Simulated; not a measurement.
# NbN/SiC/Mo, plane by plane

A film of SiC between NbN and Mo, with empty space beyond the electrodes. The atoms were relaxed with PBE.

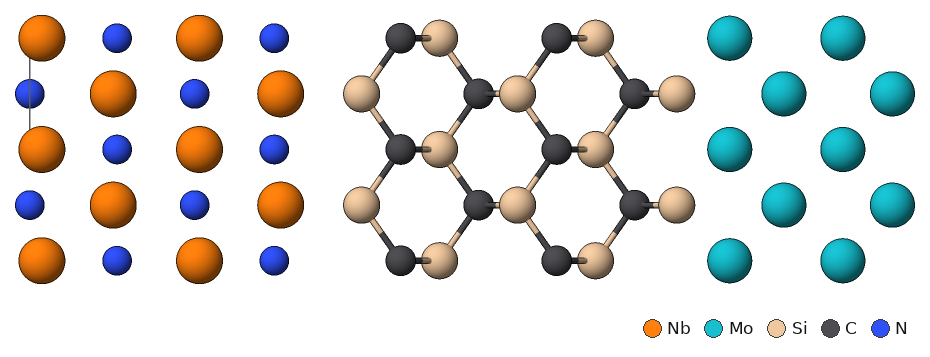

SiC has the zinc-blende structure here. Left to right the picture shows four planes of NbN, nine planes that each hold Si or C, and four planes of Mo. From its first to its last plane the SiC film measures 8.81 Å. Next to it the electrodes' nearest planes stand 2.35 Å away on the left and 1.48 Å on the right. To share one net in the plane, the materials are stretched (+) or compressed (−) along the interface: NbN by −0.5 %, SiC by +0.4 % and Mo by −1.2 %.

```
plane         atoms  distance to the next (Å)
    1  1 N and 1 Nb                      2.22
    2  1 N and 1 Nb                      2.29
    3  1 N and 1 Nb                      2.25
    4  1 N and 1 Nb                      2.35
    5          1 Si                      1.09
    6           1 C                      1.09
    7          1 Si                      1.09
    8           1 C                      1.09
    9          1 Si                      1.09
   10           1 C                      1.09
   11          1 Si                      1.09
   12           1 C                      1.18
   13          1 Si                      1.48
   14          1 Mo                      1.51
   15          1 Mo                      1.65
   16          1 Mo                      1.39
   17          1 Mo
```

Measured cost: 2.9 min on 4 threads of Arm Neoverse V1, shared host (relaxation of atoms, PBE, Nb4Si5Mo4C4N4, 21 atoms, k-mesh 8×8×1, cutoff 420 eV).
